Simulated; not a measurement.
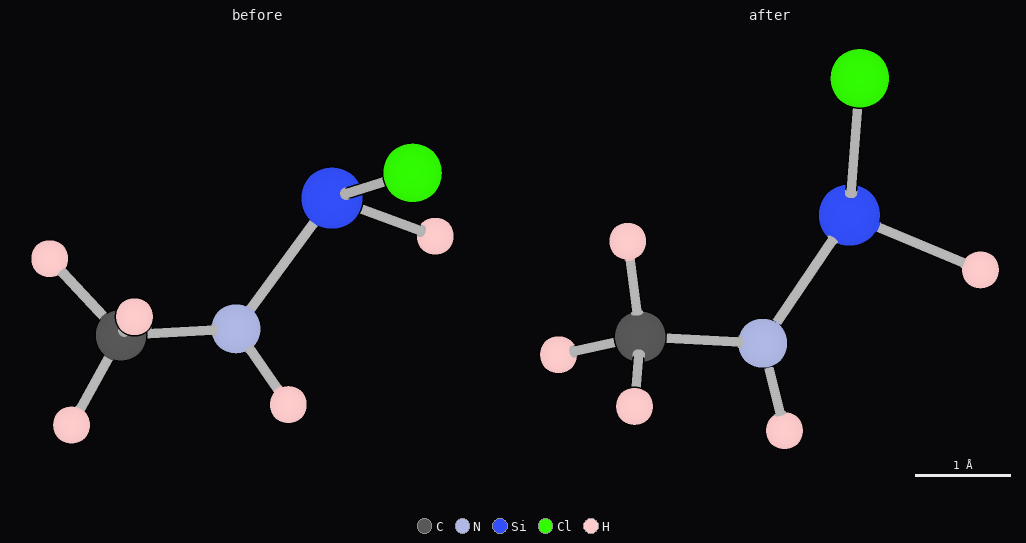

The structure of CH5ClNSi (multiplicity 2) (coarse preliminary run) before (left) and after (right) a relaxation, at one scale.

The picture is a ball-and-stick view, seen from a free direction.

The start comes from a force field.

Computed with an electronic-structure code, UKS PBE-D4/def2-SVP. (force threshold 0.03 eV/Å; at most 200 steps)

Summarise the run.

The energy falls by 14.7 kcal/mol in 17 accepted moves (19 points after the start). Largest force component: 3.2 eV/Å at the start, 0.02 eV/Å at the end. The line search rejected the trial steps at points 5, 10 of the run, counted from 0. The largest move after the best rigid fit is that of the Cl atom, 1.30 Å. By element the largest moves are Cl 1.30 Å, H 1.17 Å, Si 0.33 Å, N 0.30 Å, C 0.18 Å. Among the contacts that change: Cl–Si 1.952 → 2.111 Å, C–N 1.410 → 1.452 Å, C–H 1.150 → 1.109 Å, N–Si 1.714 → 1.746 Å. Among the angles between lasting bonds that change: C–N–H 106.7° → 114.4°, Si–N–H 109.5° → 116.3°, N–C–H 112.6° → 109.3°.

The run behind this (9 atoms in its input) took 26 s on 4 threads of Arm Neoverse V2. Command: `dft run in.yaml --threads 4 --pin off --events-out ev --progress --plain --max-ram 10444MiB`. The host was shared with other jobs. The program was a development build.
